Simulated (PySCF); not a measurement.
# Frequency calculation, with input and output: MoCl$_{3}$ (charge +1)

MoCl$_{3}$, charge +1, multiplicity 3, computed with UKS-based PBE0, Mo def2-TZVP with ECP28, Cl def2-TZVP; non-relativistic Hamiltonian with a scalar-relativistic core potential; density fitting (PySCF 2.14.0).

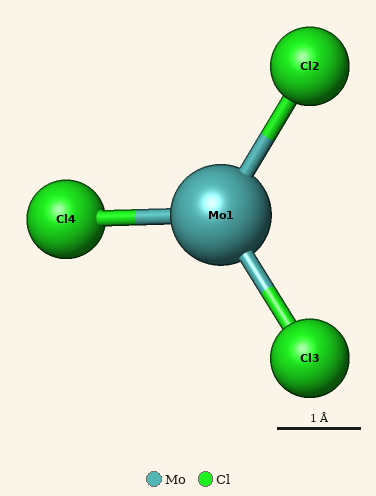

Figure 1. The structure as given in the input (ball-and-stick view, seen at a tilt; atoms are numbered from 1 in the order of the input). Sticks mark near contacts.

**Summary**

```tsv
quantity	value
outcome	converged
total energy	−1448.194443 hartree
⟨S²⟩	2.021
zero-point energy	0.003682 hartree
wavenumbers, lowest and highest	23 and 529 cm⁻¹
hardware	4 threads of Arm Neoverse V2, 24 GiB of memory available, shared host
wall time	1.9 min (CPU time 6 min)
peak memory	1.6 GiB
```

**Notes**

Checks after the run noted: a mode under 25 cm-1 is near the numerical noise.

**Input file**
```python
from pyscf import gto, scf, dft
mol = gto.M(atom='''
Mo    -0.047752    -0.000000    -0.027482
Cl     0.136242     0.000000     2.131306
Cl     1.911271     0.000000    -0.952927
Cl    -1.912437    -0.000000    -1.100640''',
    basis={'Mo': 'def2-TZVP', 'Cl': 'def2-TZVP'},
    ecp={'Mo': 'def2-TZVP'},
    charge=1, spin=2)
mf = dft.UKS(mol, xc='PBE0')
mf.grids.atom_grid = (75, 302)
aux = {'Mo': 'def2-universal-JKFIT', 'Cl': 'def2-universal-JKFIT'}
mf = mf.density_fit(auxbasis=aux)
mf.conv_tol = 1e-09
mf.diis_space = 10
mf.max_cycle = 60
mf.verbose = 4
mf.kernel()
```

The script is an equivalent of the set-up of the self-consistent field. The run itself was carried out by a driver, which started from the orbitals of the step before it where there was one and computed the further properties.

Run as:
```bash
OMP_NUM_THREADS=4 python axn.py task.json out
```

**What the program printed**
```
init E= -1448.19444309588
  alpha nocc = 33  HOMO = -0.48581601887887  LUMO = -0.332780259438217
  beta  nocc = 31  HOMO = -0.562672889037107  LUMO = -0.359881471285106
  HOMO = -0.485816018879  LUMO = -0.359881471285  gap/eV = 3.42685
cycle= 1 E= -1448.19444309588  delta_E= 4.32e-12  |g|= 3.16e-06  |ddm|= 4.69e-06
  alpha nocc = 33  HOMO = -0.48581610087917  LUMO = -0.332779987187696
  beta  nocc = 31  HOMO = -0.56267352225075  LUMO = -0.359880784662908
  HOMO = -0.485816100879  LUMO = -0.359880784663  gap/eV = 3.42687
Extra cycle  E= -1448.19444309586  delta_E= 1.68e-11  |g|= 6.44e-06  |ddm|= 7.94e-06
converged SCF energy = -1448.19444309586  <S^2> = 2.0212004  2S+1 = 3.0141005
```

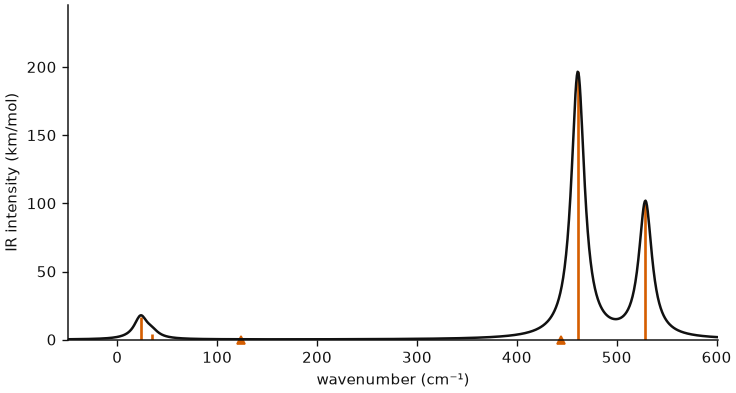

Figure 2. Harmonic infrared spectrum, unscaled: sticks (degenerate modes added up, dark ones marked on the axis) with a Lorentzian envelope of 16 cm⁻¹ full width, scaled to the tallest stick. 6 modes from 23 to 529 cm⁻¹, none imaginary. The strongest line is at 461 cm⁻¹ (197 km/mol). All modes, in cm⁻¹ (km/mol): 23 (16.5), 35 (4.2), 124 (0.1), 444 (0.0), 461 (197), 529 (100).

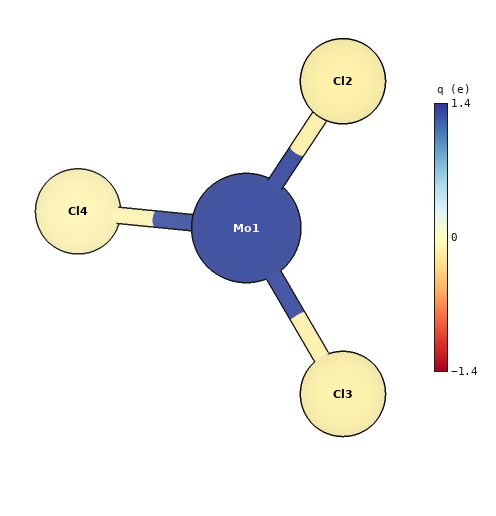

Figure 3. Mulliken charges, as the colour of each atom (ball-and-stick view, seen at a tilt; atoms are numbered from 1 in the order of the input; Mulliken charges depend strongly on the basis). By element: Mo +1.31 and Cl −0.11 to −0.09 e.
